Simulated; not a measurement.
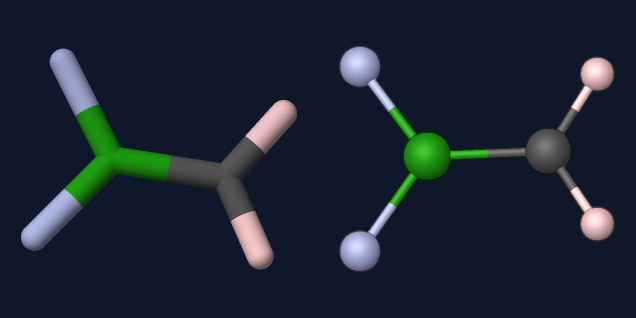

The picture comes from a calculation with the program.

The same structure drawn twice, from different directions. Colours: carbon dark grey, boron green, fluorine light blue, hydrogen pink.

Charge −1, singlet.

Question: Give the formula.

Answer: CH2BF2(-), 6 atoms: 1 carbon, 2 hydrogen, 1 boron and 2 fluorine.

Question: How many bonds of each kind are drawn?

Answer: 2 B–F, 2 C–H, 1 C–B. Sticks follow a distance rule.

Question: Which point group does it belong to?

Answer: C2v.

Question: How many sets of symmetry-equivalent atoms are there?

Answer: 4: 1 C, 1 B, 2 F, 2 H.

Timing: a run of the PBE0-D4/def2-TZVPD calculation behind this (6 atoms in its input) took 15 s of wall time on 2 threads of Arm Neoverse V2. The host was shared, so the time is rough. The program was a development build.
